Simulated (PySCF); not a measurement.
# NH3: NMR shifts at several levels of theory

Aim: compute the NMR shifts of NH3 (`N`) at several levels, and see how far they spread and what each costs.

The runs use PySCF 2.14.0, with density-fitted response routines of our own; the level of theory stands in each step. All values are computed, except where a source is named. Atoms count from 0, in the outputs and in this text.

### Step 1. Starting geometry

4 atoms, charge 0, multiplicity 1; geometry from: GFN2-xTB.

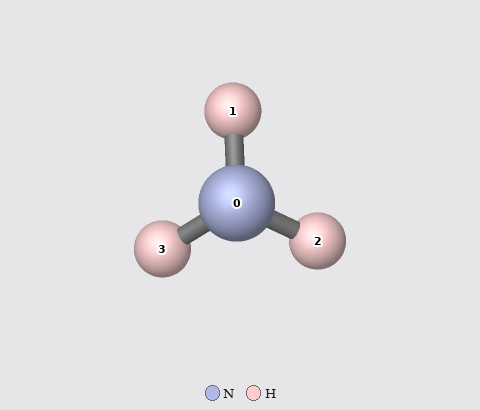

The starting geometry (nitrogen light blue, hydrogen pink), atoms numbered; sticks join atoms by distance.

### Step 2. Nuclear shieldings: mPW1PW91/aug-pcSseg-1

Job settings and geometry (Å):

```
{"job": {"kind": "nmr", "xc": "mPW1PW91", "basis": "aug-pcSseg-1", "pop": false}, "charge": 0, "multiplicity": 1}
N      0.005567     0.002694     0.269341
H      0.924501    -0.196064    -0.106804
H     -0.630350    -0.700539    -0.086466
H     -0.289484     0.898682    -0.098925
```

With the program's defaults for keys left out, this is: GIAO mPW1PW91/aug-pcSseg-1 NMR shielding, non-relativistic, gas phase.

On the command line:

```bash
$ OMP_NUM_THREADS=1 python probes_run.py task.json out
```

One launch serves the whole session: the jobs run in the order shown.

Log:

```text
coarse grid: 2928 points
cycle   1  E = -56.5088492825  dE = -8.699e-02  |g| = 3.686e-01  |ddm| = 1.649e+00
cycle   2  E = -56.4821771089  dE =  2.667e-02  |g| = 5.125e-01  |ddm| = 5.487e-01
cycle   3  E = -56.5393803710  dE = -5.720e-02  |g| = 1.609e-02  |ddm| = 3.052e-01
cycle   4  E = -56.5394323192  dE = -5.195e-05  |g| = 2.862e-03  |ddm| = 9.967e-03
cycle   5  E = -56.5394338651  dE = -1.546e-06  |g| = 2.904e-04  |ddm| = 1.901e-03
final grid: 27112 points
cycle   6  E = -56.5417980993  dE = -6.038e-06  |g| = 4.098e-03  |ddm| = 1.421e-02
cycle   7  E = -56.5417950689  dE =  3.030e-06  |g| = 5.663e-03  |ddm| = 5.289e-03
cycle   8  E = -56.5418016097  dE = -6.541e-06  |g| = 7.144e-05  |ddm| = 3.184e-03
cycle   9  E = -56.5418016110  dE = -1.299e-09  |g| = 2.245e-05  |ddm| = 7.197e-05
cycle  10  E = -56.5418016111  dE = -1.373e-10  |g| = 2.082e-06  |ddm| = 2.301e-05
converged SCF energy = -56.5418016111

GIAO shielding tensors (ppm)
atom      isotropic    diamagn.    paramagn.     s11        s22        s33       span
  0 N      258.300     322.748     -64.449    226.941    273.970    273.988     47.047
  1 H       31.442      31.448      -0.005     25.880     26.831     41.616     15.736
  2 H       31.439      31.450      -0.011     25.878     26.827     41.612     15.733
  3 H       31.440      31.448      -0.008     25.879     26.828     41.613     15.734
```

Run time: 0.53 s. Hardware: 1 thread of Intel Xeon at 2.30GHz, shared host.

The references, computed at this level on geometries of the same kind, shield at (ppm): ¹H TMS 31.71, ¹⁵N NH3 258.3. Their shielding less the atom's gives the shift. The references are single molecules in the gas phase, so shifts against H2O, NH3, PH3, H3PO4 or CFCl3 are not on the usual liquid scales and can be off by tens of ppm. This molecule is itself the reference for ¹⁵N, where its shift is zero by definition. Atoms listed in one row are averaged.

| atoms | environment | σ (ppm) | δ (ppm) |
| --- | --- | --- | --- |
| H1, H2, H3 | hydrogen on a nitrogen | 31.44 | 0.27 |
| N0 | nitrogen bonded to 3 H | 258.3 | 0.0 |

### Step 3. Nuclear shieldings: WP04/aug-pcSseg-1

Job settings and geometry (Å):

```
{"job": {"kind": "nmr", "xc": "WP04", "basis": "aug-pcSseg-1", "pop": false}, "charge": 0, "multiplicity": 1}
N      0.005567     0.002694     0.269341
H      0.924501    -0.196064    -0.106804
H     -0.630350    -0.700539    -0.086466
H     -0.289484     0.898682    -0.098925
```

Level: GIAO WP04/aug-pcSseg-1 NMR shielding, non-relativistic, gas phase.

Log:

```text
coarse grid: 2928 points
cycle   1  E = -57.8379904725  dE = -4.796e-02  |g| = 6.001e-01  |ddm| = 1.695e+00
cycle   2  E = -57.7205118496  dE =  1.175e-01  |g| = 9.222e-01  |ddm| = 9.838e-01
cycle   3  E = -57.9131425488  dE = -1.926e-01  |g| = 2.815e-02  |ddm| = 6.298e-01
cycle   4  E = -57.9133420995  dE = -1.996e-04  |g| = 3.889e-03  |ddm| = 3.130e-02
cycle   5  E = -57.9133449019  dE = -2.802e-06  |g| = 6.769e-04  |ddm| = 2.733e-03
final grid: 27112 points
cycle   6  E = -57.9168949530  dE = -8.334e-06  |g| = 5.872e-03  |ddm| = 1.319e-02
cycle   7  E = -57.9168854856  dE =  9.467e-06  |g| = 9.013e-03  |ddm| = 8.813e-03
cycle   8  E = -57.9169019525  dE = -1.647e-05  |g| = 1.200e-04  |ddm| = 5.435e-03
cycle   9  E = -57.9169019554  dE = -2.814e-09  |g| = 2.461e-05  |ddm| = 9.228e-05
cycle  10  E = -57.9169019555  dE = -1.426e-10  |g| = 2.197e-06  |ddm| = 2.080e-05
converged SCF energy = -57.9169019555

GIAO shielding tensors (ppm)
atom      isotropic    diamagn.    paramagn.     s11        s22        s33       span
  0 N      243.803     318.628     -74.825    213.380    259.005    259.024     45.644
  1 H       31.547      31.311       0.236     26.171     27.498     40.971     14.800
  2 H       31.544      31.313       0.231     26.170     27.495     40.967     14.797
  3 H       31.545      31.311       0.233     26.170     27.495     40.968     14.798
```

Run time: 0.58 s. Hardware: 1 thread of Intel Xeon at 2.30GHz, shared host.

Key values: δ N0 0.0, H1 0.45 ppm (means over like atoms).

### Step 4. Nuclear shieldings: B97-2/aug-pcSseg-1

Job settings and geometry (Å):

```
{"job": {"kind": "nmr", "xc": "B97-2", "basis": "aug-pcSseg-1", "pop": false}, "charge": 0, "multiplicity": 1}
N      0.005567     0.002694     0.269341
H      0.924501    -0.196064    -0.106804
H     -0.630350    -0.700539    -0.086466
H     -0.289484     0.898682    -0.098925
```

With the program's defaults for keys left out, this is: GIAO B97-2/aug-pcSseg-1 NMR shielding, non-relativistic, gas phase.

Log:

```text
coarse grid: 2928 points
cycle   1  E = -56.5043859202  dE = -8.463e-02  |g| = 3.736e-01  |ddm| = 1.652e+00
cycle   2  E = -56.4732185803  dE =  3.117e-02  |g| = 5.334e-01  |ddm| = 5.867e-01
cycle   3  E = -56.5359594985  dE = -6.274e-02  |g| = 1.545e-02  |ddm| = 3.337e-01
cycle   4  E = -56.5360086053  dE = -4.911e-05  |g| = 3.039e-03  |ddm| = 1.055e-02
cycle   5  E = -56.5360103223  dE = -1.717e-06  |g| = 3.673e-04  |ddm| = 1.949e-03
final grid: 27112 points
cycle   6  E = -56.5364848008  dE = -1.105e-05  |g| = 8.090e-04  |ddm| = 1.416e-02
cycle   7  E = -56.5364848440  dE = -4.314e-08  |g| = 7.474e-04  |ddm| = 7.684e-04
cycle   8  E = -56.5364849498  dE = -1.059e-07  |g| = 1.947e-04  |ddm| = 5.384e-04
cycle   9  E = -56.5364849580  dE = -8.212e-09  |g| = 3.062e-05  |ddm| = 1.415e-04
cycle  10  E = -56.5364849582  dE = -2.185e-10  |g| = 2.311e-06  |ddm| = 2.459e-05
converged SCF energy = -56.5364849582

GIAO shielding tensors (ppm)
atom      isotropic    diamagn.    paramagn.     s11        s22        s33       span
  0 N      257.474     321.448     -63.974    226.373    273.015    273.033     46.659
  1 H       31.503      31.425       0.079     25.973     26.963     41.574     15.601
  2 H       31.500      31.426       0.074     25.971     26.959     41.569     15.598
  3 H       31.501      31.425       0.076     25.972     26.960     41.571     15.599
```

Run time: 0.54 s. Hardware: 1 thread of Intel Xeon at 2.30GHz, shared host.

Key values: δ N0 0.0, H1 0.27 ppm (means over like atoms).

### Step 5. Shielding tensors: BHandHLYP/aug-pcSseg-1

Job settings and geometry (Å):

```
{"job": {"kind": "nmr", "xc": "BHandHLYP", "basis": "aug-pcSseg-1", "pop": false}, "charge": 0, "multiplicity": 1}
N      0.005567     0.002694     0.269341
H      0.924501    -0.196064    -0.106804
H     -0.630350    -0.700539    -0.086466
H     -0.289484     0.898682    -0.098925
```

Method: GIAO BHandHLYP/aug-pcSseg-1 NMR shielding, non-relativistic, gas phase.

Log:

```text
coarse grid: 2928 points
cycle   1  E = -56.4951853549  dE = -1.109e-01  |g| = 2.999e-01  |ddm| = 1.621e+00
cycle   2  E = -56.4972947285  dE = -2.109e-03  |g| = 2.982e-01  |ddm| = 4.026e-01
cycle   3  E = -56.5156763728  dE = -1.838e-02  |g| = 1.820e-02  |ddm| = 1.857e-01
cycle   4  E = -56.5157451067  dE = -6.873e-05  |g| = 2.850e-03  |ddm| = 1.097e-02
cycle   5  E = -56.5157473867  dE = -2.280e-06  |g| = 2.818e-04  |ddm| = 2.373e-03
final grid: 27112 points
cycle   6  E = -56.5182480623  dE = -2.636e-06  |g| = 2.240e-03  |ddm| = 7.421e-03
cycle   7  E = -56.5182480006  dE =  6.177e-08  |g| = 2.371e-03  |ddm| = 2.506e-03
cycle   8  E = -56.5182491220  dE = -1.121e-06  |g| = 5.239e-05  |ddm| = 1.362e-03
cycle   9  E = -56.5182491241  dE = -2.099e-09  |g| = 1.242e-05  |ddm| = 1.032e-04
cycle  10  E = -56.5182491242  dE = -9.032e-11  |g| = 2.653e-06  |ddm| = 2.065e-05
converged SCF energy = -56.5182491242

GIAO shielding tensors (ppm)
atom      isotropic    diamagn.    paramagn.     s11        s22        s33       span
  0 N      257.737     320.181     -62.444    227.772    272.710    272.730     44.958
  1 H       31.365      31.243       0.122     25.719     26.706     41.670     15.950
  2 H       31.361      31.244       0.117     25.717     26.702     41.665     15.947
  3 H       31.362      31.243       0.119     25.718     26.703     41.666     15.948
```

It took 0.54 s on 1 thread of Intel Xeon at 2.30GHz, shared host.

In short: δ N0 0.0, H1 0.49 ppm (means over like atoms).

### Step 6. Shielding tensors: CAM-B3LYP/aug-pcSseg-1

Job settings and geometry (Å):

```
{"job": {"kind": "nmr", "xc": "CAM-B3LYP", "basis": "aug-pcSseg-1", "pop": false}, "charge": 0, "multiplicity": 1}
N      0.005567     0.002694     0.269341
H      0.924501    -0.196064    -0.106804
H     -0.630350    -0.700539    -0.086466
H     -0.289484     0.898682    -0.098925
```

Method: GIAO CAM-B3LYP/aug-pcSseg-1 NMR shielding, non-relativistic, gas phase.

Log:

```text
coarse grid: 2928 points
cycle   1  E = -56.4987401772  dE = -1.067e-01  |g| = 3.389e-01  |ddm| = 1.623e+00
cycle   2  E = -56.4960274631  dE =  2.713e-03  |g| = 3.787e-01  |ddm| = 4.647e-01
cycle   3  E = -56.5249518524  dE = -2.892e-02  |g| = 1.895e-02  |ddm| = 2.150e-01
cycle   4  E = -56.5250208899  dE = -6.904e-05  |g| = 3.578e-03  |ddm| = 1.140e-02
cycle   5  E = -56.5250246464  dE = -3.757e-06  |g| = 5.164e-04  |ddm| = 3.489e-03
final grid: 27112 points
cycle   6  E = -56.5294378047  dE = -4.352e-06  |g| = 2.943e-03  |ddm| = 8.157e-03
cycle   7  E = -56.5294373083  dE =  4.964e-07  |g| = 3.389e-03  |ddm| = 3.209e-03
cycle   8  E = -56.5294395386  dE = -2.230e-06  |g| = 4.685e-05  |ddm| = 1.815e-03
cycle   9  E = -56.5294395400  dE = -1.373e-09  |g| = 1.425e-05  |ddm| = 8.592e-05
cycle  10  E = -56.5294395401  dE = -9.651e-11  |g| = 2.796e-06  |ddm| = 2.031e-05
converged SCF energy = -56.5294395401

GIAO shielding tensors (ppm)
atom      isotropic    diamagn.    paramagn.     s11        s22        s33       span
  0 N      259.713     318.160     -58.447    227.919    275.601    275.620     47.701
  1 H       31.366      31.106       0.261     25.783     26.726     41.591     15.808
  2 H       31.363      31.107       0.256     25.781     26.723     41.586     15.805
  3 H       31.364      31.106       0.258     25.782     26.723     41.587     15.806
```

Run time: 0.63 s. Hardware: 1 thread of Intel Xeon at 2.30GHz, shared host.

Key values: δ N0 0.0, H1 0.38 ppm (means over like atoms).

### Step 7. NMR shieldings: wB97X-D/aug-pcSseg-1

Job settings and geometry (Å):

```
{"job": {"kind": "nmr", "xc": "wB97X-D", "basis": "aug-pcSseg-1", "pop": false}, "charge": 0, "multiplicity": 1}
N      0.005567     0.002694     0.269341
H      0.924501    -0.196064    -0.106804
H     -0.630350    -0.700539    -0.086466
H     -0.289484     0.898682    -0.098925
```

With the program's defaults for keys left out, this is: GIAO wB97X-D/aug-pcSseg-1 NMR shielding, non-relativistic, gas phase.

Log:

```text
coarse grid: 2928 points
cycle   1  E = -56.5092708117  dE = -1.184e-01  |g| = 3.281e-01  |ddm| = 1.631e+00
cycle   2  E = -56.5151559572  dE = -5.885e-03  |g| = 3.186e-01  |ddm| = 3.908e-01
cycle   3  E = -56.5350532273  dE = -1.990e-02  |g| = 1.865e-02  |ddm| = 1.683e-01
cycle   4  E = -56.5351400823  dE = -8.685e-05  |g| = 4.950e-03  |ddm| = 1.385e-02
cycle   5  E = -56.5351506230  dE = -1.054e-05  |g| = 7.344e-04  |ddm| = 7.184e-03
cycle   6  E = -56.5351510979  dE = -4.748e-07  |g| = 9.850e-05  |ddm| = 1.846e-03
final grid: 27112 points
cycle   7  E = -56.5389862152  dE = -2.529e-05  |g| = 4.674e-03  |ddm| = 2.037e-02
cycle   8  E = -56.5389865546  dE = -3.394e-07  |g| = 4.838e-03  |ddm| = 4.128e-03
cycle   9  E = -56.5389910233  dE = -4.469e-06  |g| = 1.646e-04  |ddm| = 2.488e-03
cycle  10  E = -56.5389910482  dE = -2.496e-08  |g| = 4.521e-05  |ddm| = 4.122e-04
cycle  11  E = -56.5389910510  dE = -2.707e-09  |g| = 1.462e-05  |ddm| = 1.331e-04
cycle  12  E = -56.5389910512  dE = -2.640e-10  |g| = 1.880e-06  |ddm| = 4.577e-05
converged SCF energy = -56.5389910512

GIAO shielding tensors (ppm)
atom      isotropic    diamagn.    paramagn.     s11        s22        s33       span
  0 N      258.759     321.632     -62.873    227.550    274.358    274.370     46.820
  1 H       31.450      31.354       0.096     25.870     26.852     41.627     15.757
  2 H       31.447      31.358       0.090     25.869     26.849     41.624     15.754
  3 H       31.448      31.355       0.092     25.870     26.850     41.624     15.755
```

Run time: 0.65 s. Hardware: 1 thread of Intel Xeon at 2.30GHz, shared host.

This run: δ N0 0.0, H1 0.33 ppm (means over like atoms).

(Continued in part 2 of 2.)
